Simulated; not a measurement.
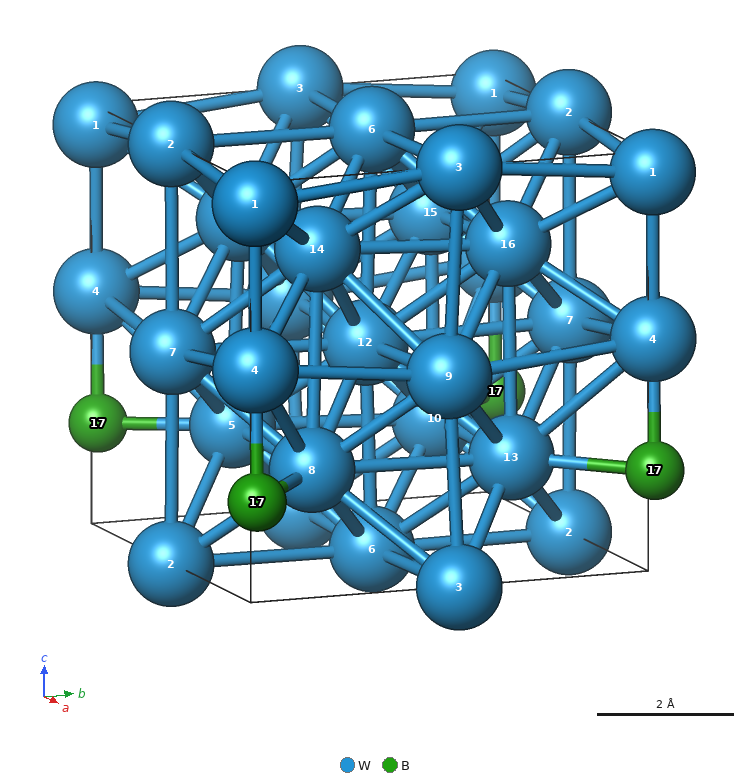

**Figure 1.** The starting structure (ball-and-stick view of the cell of the calculation, seen slightly off an axis; atoms are numbered from 1 in the order of the input). An atom can appear more than once, as a periodic image.

Molecular dynamics of W16B (part 1 of 4)

System: W16B (defect cell, 17 atoms in the cell).
Method: DFT LDA, scalar-relativistic, plane waves, PAW, no spin polarisation.

It belongs to a series of runs on one base structure; here: dynamics from the last frame of the run before. Figures and captions count atoms from 1; the log counts them from 0 in places.

**Input**
```yaml
accuracy: low
crystal:
  lattice:
    - [6.32, 0.0, 0.0]
    - [0.0, 6.32, 0.0]
    - [0.0, 0.0, 6.32]
  atoms:
    - { symbol: W, position: [0.01583262, 0.00478521, -0.04707145] }
    - { symbol: W, position: [0.495081, 0.00213033, -0.00247787] }
    - { symbol: W, position: [0.01447988, 0.51903029, 0.00033377] }
    - { symbol: W, position: [-0.01988002, 0.02037853, 0.54812393] }
    - { symbol: W, position: [0.25121694, 0.25414651, 0.26283196] }
    - { symbol: W, position: [0.49976629, 0.50518443, -0.00440626] }
    - { symbol: W, position: [0.49906469, 0.00467585, 0.50311239] }
    - { symbol: W, position: [0.75717451, 0.25170871, 0.25225082] }
    - { symbol: W, position: [-0.01274505, 0.5041656, 0.49950926] }
    - { symbol: W, position: [0.25803112, 0.75955369, 0.24215196] }
    - { symbol: W, position: [0.26354026, 0.26583163, 0.75602128] }
    - { symbol: W, position: [0.5007807, 0.48873274, 0.48885104] }
    - { symbol: W, position: [0.76474981, 0.75013847, 0.245792] }
    - { symbol: W, position: [0.73380637, 0.27484234, 0.77156709] }
    - { symbol: W, position: [0.24807319, 0.75417393, 0.73236911] }
    - { symbol: W, position: [0.74421222, 0.74980628, 0.75054458] }
    - { symbol: B, position: [0.01464067, 0.01087665, 0.24142968] }
basis:
  ecutwfc: 420.0
kpoints:
  mp_grid: { grid: [2, 2, 2] }
hamiltonian:
  xc: lda
scf:
  occupations: { method: fermi_dirac, width: 0.15 }
  lower_state_search: "off"
md:
  timestep: 1
  n_steps: 300
  ensemble: nvt_nose_hoover
  temperature: 1260.0
  initial_velocities: maxwell_boltzmann
  seed: 388307
  nose_hoover: { tau: 200.0, chain_length: 5 }
```

Launched with:
```bash
dft run input.yaml --threads 2 --pin off --max-ram 5120MiB --backend cpu --events-out ev --progress --plain --runs-dir out
```

**Log**
```
Warning: md: disabling space-group detection — thermal motion breaks the input geometry's symmetry, so no spatial operation reduces the k-mesh or symmetrises the density; time reversal is kept, so that k and −k are solved as one point where they differ and the mesh holds both, and exact exchange and, on two spinor components, a DFT+U term hold to it where the run has them: on two components no moment then forms, and a state that bears one, which a typed moment (crystal.atoms[].spin; refused beside efield: under a hybrid functional) reaches, can lie lower, under hf by electronvolts; crystal.symmetry.detect: false (a key that needs symmetry detection or time reversal refuses this as the deck is read) with time_reversal: false beside it drops time reversal too
band count auto-derived: 140 (N_el = 227.0; filled up to band 114; 137 by the electrons, moments and atoms)
Engine: dft, x86_64-unknown-linux-gnu
Pseudopotentials: kind: paw
Pseudopotential: W, paw, valence charge 14, recommended cutoff 420 eV (normal), W.paw
Pseudopotential: B, paw, valence charge 3, recommended cutoff 420 eV (normal), B.paw
Functional definition: SPW92
  exchange = slater_x
  correlation = pw_c
Crystal: 17 atoms, lattice volume = 252.436 Å³
Basis set: ecut = 420 eV, 4945 PW (Γ)
Bands: 140, of which v1, the nominal top of the filled ones, is band 114 counted from 1 (113 counted from 0)
Symmetry: 1 space group operations
k-points: 8
Non-local potential: W, projectors of the file, l = 0: 3, l = 1: 2, l = 2: 2, l = 3: 1
Non-local potential: B, projectors of the file, l = 0: 2, l = 1: 2, l = 2: 1
PAW form: soft (Blöchl's): semilocal exchange-correlation on the pseudo side does not see the compensation charge
PAW frozen core: W, regenerated for the run's functional, and the local potential with it (the file was generated under x = pbe(κ = 0.804, μ = 0.2195149727645171), c = pbe(β = 0.06672455060314922))
PAW frozen core: B, regenerated for the run's functional, and the local potential with it (the file was generated under x = pbe(κ = 0.804, μ = 0.2195149727645171), c = pbe(β = 0.06672455060314922))
PAW one-centre angular grid: W, 590 points (default); XC on 64 Gauss nodes
PAW one-centre angular grid: B, 110 points (default); XC on 64 Gauss nodes
Initial density: superposition of atomic densities (neutral atoms: chi_scale 0, normalization atom), corrected by the library's trained network
Initial wavefunctions: pseudopotential atomic-orbital guess
Functional: x = slater, c = lda
SCF iter   1: F=—  HF=-162224.584886 eV  |F-HF|=—  |Δ(HF+E_count)|=         —  Δρ=9.15e-3  dr2=3.48e-1  ethr=1.77e-3  ⟨swp⟩=4.9  Hψ=4080  notcnv=0
preconditioner: auto → Kerker (q_TF=auto, 2.680 Å⁻¹)  [metal: Δε(μ)=0.048 eV  Ē_g=5.540 eV  σ=0.150 eV  W_gap=0.08  n_scr=80 (ndim 8)  ℏωp=23.3 eV  f_vac=0.000  D(μ)=7.81/eV (n_scr^D=56)]
SCF iter   2: F=—  HF=-162224.536477 eV  |F-HF|=—  |Δ(HF+E_count)|=   4.84e-2  Δρ=5.45e-3  dr2=1.27e-1  ethr=1.53e-4  ⟨swp⟩=1.0  Hψ=1288  notcnv=0
SCF iter   3: F=—  HF=-162224.509839 eV  |F-HF|=—  |Δ(HF+E_count)|=   2.66e-2  Δρ=5.91e-4  dr2=1.15e-3  ethr=5.60e-5  ⟨swp⟩=2.0  Hψ=1481  notcnv=0
SCF iter   4: F=—  HF=-162224.509566 eV  |F-HF|=—  |Δ(HF+E_count)|=   2.73e-4  Δρ=1.07e-4  dr2=3.49e-5  ethr=5.06e-7  ⟨swp⟩=2.0  Hψ=1709  notcnv=0
SCF iter   5: F=—  HF=-162224.509546 eV  |F-HF|=—  |Δ(HF+E_count)|=   1.97e-5  Δρ=2.46e-5  dr2=2.95e-6  ethr=1.54e-8  ⟨swp⟩=2.0  Hψ=1534  notcnv=0
SCF iter   6: F=—  HF=-162224.509264 eV  |F-HF|=—  |Δ(HF+E_count)|=   2.82e-4  Δρ=4.51e-6  dr2=7.18e-8  ethr=1.30e-9  ⟨swp⟩=2.0  Hψ=1523  notcnv=0
SCF iter   7: F=-162224.509264 eV  HF=-162224.509264 eV  |F-HF|=8.73e-10  |Δ(HF+E_count)|=   1.14e-8  Δρ=6.93e-7  dr2=1.47e-9  ethr=7.49e-12  ⟨swp⟩=4.8  Hψ=3426  notcnv=0
SCF 1 converged in 7 iterations: F = -162224.509264 eV  dr2 = 1.47e-9
  greatest PAW one-centre occupation: 1.000 electrons in one spin orbital (limit 2), on the W atom at site 6 (counted from 0), in its partial waves of l = 0
md step     0: t =     0.00 fs  T =  1260.0 K  F+E_penalty+E_count = -162224.50926418 eV  E_kin = 2.605882 eV  conserved = -162221.90338260 eV  (7 SCF iters)
Initial density: handed on by an earlier stage of this run
Initial wavefunctions: those handed on with the density
iter 1 solved again at ethr=5.04e-6 eV; its pass at ethr=3.10e-3 eV (dr2=1.14e-2 eV) is discarded
SCF iter   1: F=—  HF=-162224.486977 eV  |F-HF|=—  |Δ(HF+E_count)|=         —  Δρ=1.50e-3  dr2=1.20e-2  ethr=5.04e-6  ⟨swp⟩=2.1  Hψ=4643  notcnv=0
preconditioner: auto → Kerker (q_TF=auto, 2.680 Å⁻¹)  [metal: Δε(μ)=0.038 eV  Ē_g=5.560 eV  σ=0.150 eV  W_gap=0.06  n_scr=80 (ndim 8)  ℏωp=23.3 eV  f_vac=0.000  D(μ)=7.96/eV (n_scr^D=56)]
SCF iter   2: F=—  HF=-162224.485225 eV  |F-HF|=—  |Δ(HF+E_count)|=   1.75e-3  Δρ=8.79e-4  dr2=4.41e-3  ethr=5.04e-6  ⟨swp⟩=2.0  Hψ=1151  notcnv=0
SCF iter   3: F=—  HF=-162224.484141 eV  |F-HF|=—  |Δ(HF+E_count)|=   1.08e-3  Δρ=8.98e-5  dr2=3.46e-5  ethr=1.94e-6  ⟨swp⟩=2.0  Hψ=1521  notcnv=0
SCF iter   4: F=—  HF=-162224.484136 eV  |F-HF|=—  |Δ(HF+E_count)|=   5.83e-6  Δρ=1.96e-5  dr2=9.84e-7  ethr=1.53e-8  ⟨swp⟩=2.0  Hψ=1562  notcnv=0
SCF iter   5: F=—  HF=-162224.483857 eV  |F-HF|=—  |Δ(HF+E_count)|=   2.79e-4  Δρ=3.06e-6  dr2=5.09e-8  ethr=4.33e-10  ⟨swp⟩=2.0  Hψ=1543  notcnv=0
SCF iter   6: F=-162224.483857 eV  HF=-162224.483857 eV  |F-HF|=8.15e-10  |Δ(HF+E_count)|=   9.72e-9  Δρ=5.94e-7  dr2=1.26e-9  ethr=7.49e-12  ⟨swp⟩=4.4  Hψ=3398  notcnv=0
SCF 2 converged in 6 iterations: F = -162224.483857 eV  dr2 = 1.26e-9
  greatest PAW one-centre occupation: 1.000 electrons in one spin orbital (limit 2), on the W atom at site 12 (counted from 0), in its partial waves of l = 0
md step     1: t =     1.00 fs  T =  1247.7 K  F+E_penalty+E_count = -162224.48385650 eV  E_kin = 2.580467 eV  conserved = -162221.90338953 eV  (6 SCF iters)
[... from here on the SCF iterations and repeated set-up lines of each step are left out, up to the last step ...]
SCF 3 converged in 6 iterations: F = -162224.460603 eV  dr2 = 1.28e-9
md step     2: t =     2.00 fs  T =  1236.4 K  F+E_penalty+E_count = -162224.46060321 eV  E_kin = 2.557080 eV  conserved = -162221.90352481 eV  (6 SCF iters)
md step     3: t =     3.00 fs  T =  1225.1 K  F+E_penalty+E_count = -162224.43738879 eV  E_kin = 2.533650 eV  conserved = -162221.90374390 eV  (6 SCF iters)
md step     4: t =     4.00 fs  T =  1212.1 K  F+E_penalty+E_count = -162224.41079040 eV  E_kin = 2.506819 eV  conserved = -162221.90398358 eV  (6 SCF iters)
md step     5: t =     5.00 fs  T =  1195.7 K  F+E_penalty+E_count = -162224.37705178 eV  E_kin = 2.472897 eV  conserved = -162221.90417926 eV  (3 SCF iters)
md step     6: t =     6.00 fs  T =  1174.4 K  F+E_penalty+E_count = -162224.33309013 eV  E_kin = 2.428853 eV  conserved = -162221.90427965 eV  (3 SCF iters)
md step     7: t =     7.00 fs  T =  1147.5 K  F+E_penalty+E_count = -162224.27730267 eV  E_kin = 2.373114 eV  conserved = -162221.90425661 eV  (3 SCF iters)
md step     8: t =     8.00 fs  T =  1115.0 K  F+E_penalty+E_count = -162224.21002425 eV  E_kin = 2.306021 eV  conserved = -162221.90410709 eV  (4 SCF iters)
md step     9: t =     9.00 fs  T =  1078.2 K  F+E_penalty+E_count = -162224.13358431 eV  E_kin = 2.229885 eV  conserved = -162221.90385138 eV  (3 SCF iters)
md step    10: t =    10.00 fs  T =  1038.9 K  F+E_penalty+E_count = -162224.05199169 eV  E_kin = 2.148677 eV  conserved = -162221.90352838 eV  (6 SCF iters)
md step    11: t =    11.00 fs  T =   999.6 K  F+E_penalty+E_count = -162223.97032678 eV  E_kin = 2.067430 eV  conserved = -162221.90318817 eV  (3 SCF iters)
md step    12: t =    12.00 fs  T =   962.9 K  F+E_penalty+E_count = -162223.89395075 eV  E_kin = 1.991455 eV  conserved = -162221.90288417 eV  (3 SCF iters)
md step    13: t =    13.00 fs  T =   931.0 K  F+E_penalty+E_count = -162223.82765861 eV  E_kin = 1.925498 eV  conserved = -162221.90266464 eV  (3 SCF iters)
md step    14: t =    14.00 fs  T =   905.6 K  F+E_penalty+E_count = -162223.77491376 eV  E_kin = 1.872990 eV  conserved = -162221.90256500 eV  (3 SCF iters)
md step    15: t =    15.00 fs  T =   887.5 K  F+E_penalty+E_count = -162223.73728979 eV  E_kin = 1.835490 eV  conserved = -162221.90260078 eV  (3 SCF iters)
md step    16: t =    16.00 fs  T =   876.4 K  F+E_penalty+E_count = -162223.71422170 eV  E_kin = 1.812442 eV  conserved = -162221.90276523 eV  (3 SCF iters)
md step    17: t =    17.00 fs  T =   871.0 K  F+E_penalty+E_count = -162223.70311150 eV  E_kin = 1.801276 eV  conserved = -162221.90303050 eV  (3 SCF iters)
md step    18: t =    18.00 fs  T =   869.3 K  F+E_penalty+E_count = -162223.69976858 eV  E_kin = 1.797849 eV  conserved = -162221.90335235 eV  (2 SCF iters)
md step    19: t =    19.00 fs  T =   868.9 K  F+E_penalty+E_count = -162223.69910173 eV  E_kin = 1.797120 eV  conserved = -162221.90367877 eV  (3 SCF iters)
md step    20: t =    20.00 fs  T =   867.4 K  F+E_penalty+E_count = -162223.69593578 eV  E_kin = 1.793967 eV  conserved = -162221.90395902 eV  (6 SCF iters)
md step    21: t =    21.00 fs  T =   862.6 K  F+E_penalty+E_count = -162223.68580983 eV  E_kin = 1.783968 eV  conserved = -162221.90415151 eV  (3 SCF iters)
md step    22: t =    22.00 fs  T =   853.0 K  F+E_penalty+E_count = -162223.66562637 eV  E_kin = 1.764050 eV  conserved = -162221.90423127 eV  (4 SCF iters)
md step    23: t =    23.00 fs  T =   837.9 K  F+E_penalty+E_count = -162223.63404771 eV  E_kin = 1.732877 eV  conserved = -162221.90419336 eV  (3 SCF iters)
md step    24: t =    24.00 fs  T =   817.6 K  F+E_penalty+E_count = -162223.59158139 eV  E_kin = 1.690941 eV  conserved = -162221.90405284 eV  (3 SCF iters)
md step    25: t =    25.00 fs  T =   793.1 K  F+E_penalty+E_count = -162223.54034413 eV  E_kin = 1.640324 eV  conserved = -162221.90384169 eV  (3 SCF iters)
md step    26: t =    26.00 fs  T =   766.0 K  F+E_penalty+E_count = -162223.48355078 eV  E_kin = 1.584194 eV  conserved = -162221.90360415 eV  (3 SCF iters)
md step    27: t =    27.00 fs  T =   737.9 K  F+E_penalty+E_count = -162223.42483006 eV  E_kin = 1.526131 eV  conserved = -162221.90338737 eV  (3 SCF iters)
md step    28: t =    28.00 fs  T =   710.5 K  F+E_penalty+E_count = -162223.36750858 eV  E_kin = 1.469424 eV  conserved = -162221.90322971 eV  (3 SCF iters)
md step    29: t =    29.00 fs  T =   684.9 K  F+E_penalty+E_count = -162223.31401552 eV  E_kin = 1.416478 eV  conserved = -162221.90315358 eV  (3 SCF iters)
md step    30: t =    30.00 fs  T =   661.7 K  F+E_penalty+E_count = -162223.26553044 eV  E_kin = 1.368473 eV  conserved = -162221.90316113 eV  (6 SCF iters)
md step    31: t =    31.00 fs  T =   640.8 K  F+E_penalty+E_count = -162223.22193283 eV  E_kin = 1.325303 eV  conserved = -162221.90323654 eV  (3 SCF iters)
md step    32: t =    32.00 fs  T =   621.7 K  F+E_penalty+E_count = -162223.18203300 eV  E_kin = 1.285808 eV  conserved = -162221.90335187 eV  (3 SCF iters)
md step    33: t =    33.00 fs  T =   603.5 K  F+E_penalty+E_count = -162223.14399580 eV  E_kin = 1.248186 eV  conserved = -162221.90347519 eV  (3 SCF iters)
md step    34: t =    34.00 fs  T =   585.3 K  F+E_penalty+E_count = -162223.10583751 eV  E_kin = 1.210479 eV  conserved = -162221.90357771 eV  (3 SCF iters)
md step    35: t =    35.00 fs  T =   566.2 K  F+E_penalty+E_count = -162223.06588173 eV  E_kin = 1.171032 eV  conserved = -162221.90363786 eV  (3 SCF iters)
md step    36: t =    36.00 fs  T =   545.8 K  F+E_penalty+E_count = -162223.02309650 eV  E_kin = 1.128821 eV  conserved = -162221.90364471 eV  (3 SCF iters)
md step    37: t =    37.00 fs  T =   524.0 K  F+E_penalty+E_count = -162222.97728141 eV  E_kin = 1.083646 eV  conserved = -162221.90359662 eV  (3 SCF iters)
md step    38: t =    38.00 fs  T =   501.0 K  F+E_penalty+E_count = -162222.92911166 eV  E_kin = 1.036172 eV  conserved = -162221.90349870 eV  (3 SCF iters)
md step    39: t =    39.00 fs  T =   477.7 K  F+E_penalty+E_count = -162222.88006703 eV  E_kin = 0.987868 eV  conserved = -162221.90336081 eV  (3 SCF iters)
md step    40: t =    40.00 fs  T =   454.9 K  F+E_penalty+E_count = -162222.83227981 eV  E_kin = 0.940849 eV  conserved = -162221.90319613 eV  (6 SCF iters)
md step    41: t =    41.00 fs  T =   434.0 K  F+E_penalty+E_count = -162222.78833070 eV  E_kin = 0.897683 eV  conserved = -162221.90301935 eV  (3 SCF iters)
md step    42: t =    42.00 fs  T =   416.4 K  F+E_penalty+E_count = -162222.75101344 eV  E_kin = 0.861148 eV  conserved = -162221.90284578 eV  (3 SCF iters)
md step    43: t =    43.00 fs  T =   403.3 K  F+E_penalty+E_count = -162222.72308306 eV  E_kin = 0.833988 eV  conserved = -162221.90269112 eV  (3 SCF iters)
md step    44: t =    44.00 fs  T =   395.8 K  F+E_penalty+E_count = -162222.70700034 eV  E_kin = 0.818656 eV  conserved = -162221.90257045 eV  (3 SCF iters)
md step    45: t =    45.00 fs  T =   395.1 K  F+E_penalty+E_count = -162222.70468436 eV  E_kin = 0.817064 eV  conserved = -162221.90249747 eV  (3 SCF iters)
md step    46: t =    46.00 fs  T =   401.5 K  F+E_penalty+E_count = -162222.71728915 eV  E_kin = 0.830368 eV  conserved = -162221.90248378 eV  (3 SCF iters)
md step    47: t =    47.00 fs  T =   415.2 K  F+E_penalty+E_count = -162222.74502336 eV  E_kin = 0.858781 eV  conserved = -162221.90253714 eV  (3 SCF iters)
md step    48: t =    48.00 fs  T =   435.9 K  F+E_penalty+E_count = -162222.78703346 eV  E_kin = 0.901462 eV  conserved = -162221.90265969 eV  (2 SCF iters)
md step    49: t =    49.00 fs  T =   462.5 K  F+E_penalty+E_count = -162222.84137156 eV  E_kin = 0.956481 eV  conserved = -162221.90284813 eV  (3 SCF iters)
md step    50: t =    50.00 fs  T =   493.6 K  F+E_penalty+E_count = -162222.90506610 eV  E_kin = 1.020889 eV  conserved = -162221.90309140 eV  (6 SCF iters)
md step    51: t =    51.00 fs  T =   527.5 K  F+E_penalty+E_count = -162222.97431097 eV  E_kin = 1.090910 eV  conserved = -162221.90337035 eV  (3 SCF iters)
md step    52: t =    52.00 fs  T =   562.0 K  F+E_penalty+E_count = -162223.04477617 eV  E_kin = 1.162248 eV  conserved = -162221.90365834 eV  (3 SCF iters)
md step    53: t =    53.00 fs  T =   595.0 K  F+E_penalty+E_count = -162223.11203353 eV  E_kin = 1.230507 eV  conserved = -162221.90392260 eV  (3 SCF iters)
md step    54: t =    54.00 fs  T =   624.6 K  F+E_penalty+E_count = -162223.17206756 eV  E_kin = 1.291705 eV  conserved = -162221.90412872 eV  (3 SCF iters)
md step    55: t =    55.00 fs  T =   649.3 K  F+E_penalty+E_count = -162223.22181852 eV  E_kin = 1.342807 eV  conserved = -162221.90424383 eV  (4 SCF iters)
md step    56: t =    56.00 fs  T =   668.3 K  F+E_penalty+E_count = -162223.25967501 eV  E_kin = 1.382215 eV  conserved = -162221.90424371 eV  (3 SCF iters)
md step    57: t =    57.00 fs  T =   681.8 K  F+E_penalty+E_count = -162223.28581040 eV  E_kin = 1.410095 eV  conserved = -162221.90412300 eV  (3 SCF iters)
```

Run time: the LDA dynamics run behind this (17 atoms in its input) needed 16 min on 2 threads of Intel Xeon Platinum 8488C (Sapphire Rapids), with a peak memory of 0.97 GiB. The host was shared, so the time is rough. The program was a development build.
